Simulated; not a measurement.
# Single-point calculation of SnH₂Cl₂ (charge −1)

The run: single-point calculation of SnH₂Cl₂, charge −1, multiplicity 2. Method and program: PBE0/def2-TZVP, UKS, dispersion D4, core potentials def2-TZVP.

The geometry was optimised with PBE0/def2-SVP.

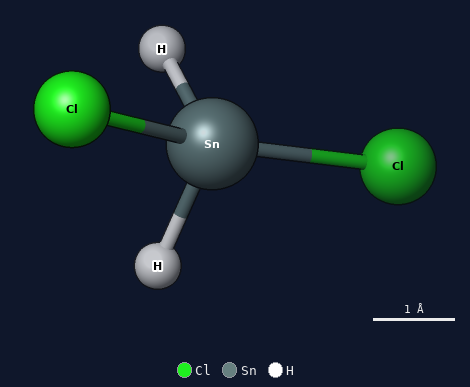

*The structure (ball-and-stick view, seen at a tilt). Sticks mark near contacts.*

Bond lengths as drawn: Cl–Sn 2.57 Å and H–Sn 1.75 Å.

Input file
```yaml
basis:
  gaussian: {orbitals: def2-TZVP}
crystal:
  periodic: [false, false, false]
  atoms:
    - symbol: Cl
      position_ang: [-1.671315, -0.816413, 1.848211]
    - symbol: Sn
      position_ang: [-0.203950, 0.088715, -0.063277]
    - symbol: Cl
      position_ang: [0.434832, 1.394456, -2.187710]
    - symbol: H
      position_ang: [0.414581, -1.464145, -0.591151]
    - symbol: H
      position_ang: [1.075752, 0.723788, 0.952426]
magnetization: {spin_polarized: true, initial_magnetization: 1}
hamiltonian: {xc: {name: PBE0}, dispersion: d4}
total_charge: -1
```

Hardware: 1 thread of Arm Neoverse V2, 24 GiB of memory available, shared host.

Run as:
```bash
dft run in.yaml --threads 1 --pin off --max-ram 3480MiB --events-out events.jsonl --progress --plain --runs-dir runs
```

The program's output
```
Functional definition: PBE0
  name "PBE0"
  parameter a = 0.25
  parameter kappa = 0.804
  parameter beta = 0.06672455060314922
  exchange = (1 - a)*pbe_x(kappa = kappa, mu = beta*pi^2/3) + a*exact_x
  correlation = pbe_c(beta = beta)
1085 factors; their error is unknown
mean field evaluation 1: about -30904.7182 eV, gradient 1.1e1 eV
mean field evaluation 2: about -30904.8745 eV, gradient 1.0e1 eV
mean field evaluation 4: about -30905.3333 eV, gradient 5.3e-1 eV
mean field evaluation 8: about -30905.4878 eV, gradient 1.5e-1 eV
mean field evaluation 16: about -30905.4878 eV, gradient 7.3e-5 eV
mean field -30905.48782782 eV, -1135.7557291803 hartree, gradient 7.3e-5 eV, S^2 0.752757; 0 other end points of the search recorded, 0 dependent functions left out
reference -30905.48786321 eV, -1135.7557304810 hartree; 30, 29 occupied and 106, 107 virtual orbitals, 1085 factors
Total energy: -30905.60317143 eV, -1135.7599679800 hartree
```

Summary

| quantity | value |
| --- | --- |
| outcome | converged |
| total energy | −1135.759968 hartree |
| SCF energy | −1135.755730 hartree |
| dispersion energy | −0.004237 hartree |
| basis functions | 136 |
| ⟨S²⟩ | 0.753 |
| SCF solution under orbital rotations | stable |
| wall time | 8.4 s |
| peak memory | 0.38 GiB |
